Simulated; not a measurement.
# AlPd: one candidate of a structure search

Where does this trial cell of AlPd go when cell and atoms are let free?

Method: DFT PBE, scalar-relativistic, plane waves, PAW.

**1. Starting point**

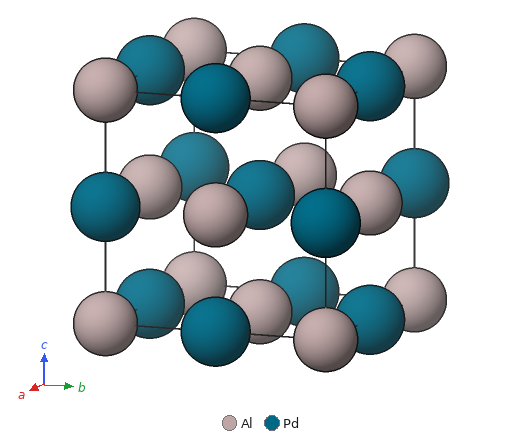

The starting structure, seen slightly off an axis (aluminium light grey, palladium blue). Atoms on the faces are drawn again on the opposite ones. The cell drawn here is the conventional one.

Structure file:

```
CELL_PARAMETERS angstrom
0.00000 2.58643 2.58643
2.58643 0.00000 2.58643
2.58643 2.58643 0.00000
ATOMIC_POSITIONS crystal
Al 0.00000 0.00000 0.00000
Pd 0.50000 0.50000 0.50000
```

A structure generator made this guess: species swapped into a database cell of ZnTe (Fm-3m, No. 225), with Al on the Zn sites and Pd on the Te sites. The dimensions are guesses.

**2. Probe: one point on a coarse mesh**

Input file input.yaml:

```yaml
crystal:
  lattice:
    - [0.0, 2.58642814, 2.58642814]
    - [2.58642814, 0.0, 2.58642814]
    - [2.58642814, 2.58642814, 0.0]
  atoms:
    - { symbol: Al, position: [0.0, 0.0, 0.0] }
    - { symbol: Pd, position: [0.5, 0.5, 0.5] }
basis:
  ecutwfc: 420
kpoints:
  mp_grid: { grid: [6, 6, 6] }
hamiltonian:
  xc: pbe
scf:
  occupations: { method: gaussian, width: 0.1 }
  lower_state_search: "off"
output:
  forces: true
  stress: true
  eigenvalues: true
```

On the command line:

```bash
dft run input.yaml --threads 1 --pin off --max-ram 2560MiB --backend cpu --events-out ev --progress --plain --runs-dir out
```

What it wrote:

```text
[... 32 lines left out ...]
SCF 1 converged in 6 iterations: F = -7511.175090 eV  dr2 = 1.47e-11
SCF converged after 6 iterations
Free energy (F): -7511.175090 eV
Harris-Foulkes:  -7511.175090 eV  (|F-HF|=1.55e-11)
Internal energy: -7511.169367 eV  (E = F + TS)
E sigma→0 (E₀):  -7511.172229 eV
Entropy (-TS):   -0.005723 eV (-2.862 meV/atom)
Fermi energy:    12.110941 eV
--- Per-component energies (eV) ---
  E_band       = -266.013411
  E_kinetic    = 538.019632
  E_local      = -2665.378533  (includes V_loc(G=0)·N_el)
  E_nonlocal   = 226.746241
  E_hartree    = 1104.968307
  E_xc         = -208.482641
  E_vxc        = -240.631556  (∫ρ·V_xc dr)
  E_paw        = -4218.220057  (= ΣΔE_a)
  E_vpaw       = -334.706103  (= ΣTr[D̂ρ^β])
  E_aug_tail   = 0.000234  (compensation charges beyond the density's cutoff)
  E_ewald      = -2288.822550
  E_smearing   = -0.005723  (= −TS)
  E_closure    = -0.000000  (closes the sum)
  Σ components = -7511.175090   (vs F -7511.175090, Δ=0.00e0)
--- Forces (eV/Å), atoms counted from 1 ---
  atom   1  Al    -0.00000000    -0.00000000    -0.00000000
  atom   2  Pd     0.00000000    -0.00000000     0.00000000
  max |Σ_I F_I| component: 1.92e-28 eV/Å
--- Stress (GPa, compression-positive) ---
       -2.509667       0.000000       0.000000
       -0.000000      -2.509667      -0.000000
       -0.000000      -0.000000      -2.509667
  P = ⅓ Tr σ = -2.5097 GPa (-25.097 kbar)
--- Band table (eV; the first three rows and the last of 16) ---
  k-point 0: bands = ["-72.6805", "-38.4266", "-38.4266", "-38.4266", "3.0879", "8.6168", "8.6168", "8.6168", "8.6451", "8.6451", "17.4946", "17.4946", "17.4946", "22.0403", "22.9401"]
  k-point 1: bands = ["-72.6803", "-38.4303", "-38.4272", "-38.4272", "3.5813", "8.4584", "8.4725", "8.4725", "8.8139", "8.8139", "15.5201", "17.7980", "17.7980", "20.6823", "22.5850"]
  k-point 2: bands = ["-72.6800", "-38.4376", "-38.4285", "-38.4285", "4.9703", "8.0095", "8.1678", "8.1678", "9.2379", "9.2379", "12.4193", "18.3748", "18.3748", "19.3695", "20.7649"]
  k-point 15: bands = ["-72.6796", "-38.4383", "-38.4344", "-38.4326", "6.1902", "7.9450", "8.4298", "8.5618", "9.7153", "11.0167", "11.7420", "12.6987", "12.8589", "20.2250", "20.8232"]
```

Wall time 0.45 s (1 thread of Intel Xeon 6975P-C (Granite Rapids), shared host); peak memory 0.32 GiB.

Read-out: pressure -2.5 GPa, largest force 0.00 eV/Å, gap on this mesh none (metal). The coarse relaxation is skipped.

**3. Spin check on a coarse mesh**

input.yaml: that of step 2 with these lines changed.

```diff
@@ -7,3 +7,3 @@
     - { symbol: Al, position: [0.0, 0.0, 0.0] }
-    - { symbol: Pd, position: [0.5, 0.5, 0.5] }
+    - { symbol: Pd, position: [0.5, 0.5, 0.5], spin: 1.0 }
 basis:
@@ -21 +21,4 @@
   eigenvalues: true
+  populations: true
+magnetization:
+  spin_polarized: true
```

On the command line:

```bash
dft run input.yaml --threads 1 --pin off --max-ram 2560MiB --backend cpu --events-out ev --progress --plain --runs-dir out
```

What it wrote:

```text
[... 46 lines left out ...]
SCF 1 converged in 14 iterations: F = -7511.175090 eV  dr2 = 2.60e-12
SCF converged after 14 iterations
Magnetization: -0.0000 μB (10.5000 up, 10.5000 down)
Absolute magnetization: 0.0000 μB (∫|ρ↑−ρ↓|, with the PAW one-centre terms)
Spin contamination: 0.0000 ħ² per cell (⟨S²⟩ above its minimum at these occupations)
Per-site moments (μB) at R_I (Å): [(-4.480948998793108e-7, 1.0669016077500002), (-3.653307573046322e-7, 1.0669016077500002)]
Free energy (F): -7511.175090 eV
Harris-Foulkes:  -7511.175090 eV  (|F-HF|=5.46e-12)
Internal energy: -7511.169367 eV  (E = F + TS)
E sigma→0 (E₀):  -7511.172229 eV
Entropy (-TS):   -0.005723 eV (-2.862 meV/atom)
Fermi energy:    12.110941 eV
--- Per-component energies (eV) ---
  E_band       = -266.013429
  E_kinetic    = 538.019650
  E_local      = -2665.378622  (includes V_loc(G=0)·N_el)
  E_nonlocal   = 226.746246
  E_hartree    = 1104.968382
  E_xc         = -208.482644
  E_vxc        = -240.631560  (∫ρ·V_xc dr)
  E_paw        = -4218.220063  (= ΣΔE_a)
  E_vpaw       = -334.706084  (= ΣTr[D̂ρ^β])
  E_aug_tail   = 0.000234  (compensation charges beyond the density's cutoff)
  E_ewald      = -2288.822550
  E_smearing   = -0.005723  (= −TS)
  E_closure    = 0.000000  (closes the sum)
  Σ components = -7511.175090   (vs F -7511.175090, Δ=0.00e0)
--- Forces (eV/Å), atoms counted from 1 ---
  atom   1  Al    -0.00000000     0.00000000    -0.00000000
  atom   2  Pd     0.00000000     0.00000000     0.00000000
  max |Σ_I F_I| component: 5.33e-29 eV/Å
--- Stress (GPa, compression-positive) ---
       -2.509656      -0.000000      -0.000000
       -0.000000      -2.509656       0.000000
       -0.000000      -0.000000      -2.509656
  P = ⅓ Tr σ = -2.5097 GPa (-25.097 kbar)
--- Band table (eV; the first three rows and the last of 32) ---
  k-point 0 ↑: bands = ["-72.6805", "-38.4266", "-38.4266", "-38.4266", "3.0879", "8.6168", "8.6168", "8.6168", "8.6451", "8.6451", "17.4946", "17.4946", "17.4946", "22.0402", "22.9401"]
  k-point 1 ↑: bands = ["-72.6803", "-38.4303", "-38.4272", "-38.4272", "3.5813", "8.4584", "8.4725", "8.4725", "8.8139", "8.8139", "15.5201", "17.7980", "17.7980", "20.6823", "22.5850"]
  k-point 2 ↑: bands = ["-72.6800", "-38.4376", "-38.4285", "-38.4285", "4.9703", "8.0095", "8.1678", "8.1678", "9.2379", "9.2379", "12.4193", "18.3748", "18.3748", "19.3695", "20.7649"]
  k-point 15 ↓: bands = ["-72.6796", "-38.4383", "-38.4344", "-38.4326", "6.1902", "7.9450", "8.4298", "8.5618", "9.7153", "11.0167", "11.7420", "12.6987", "12.8589", "20.2250", "20.8232"]
--- Löwdin populations: 2 sites ---
  site symbol       q [e]    m [muB]
     0     Al      3.4690    -0.0000
     1     Pd     17.3954    -0.0000
  spilling = 0.006457 (of n_electrons = 21.000000)
```

It took 1.2 s on 1 thread of Intel Xeon 6975P-C (Granite Rapids), shared host; peak memory 0.32 GiB.

Per atom:

```csv
atom,Löwdin electrons
Al1,3.47
Pd2,17.40
```

The same cell is solved with trial moments on Pd. The largest site moment that stays is 0.00 μB and the cell's total 0.00 μB. The workflow keeps spin only above 0.25 μB on a site, so the next run goes without spin.

[end of part 1 of 2]
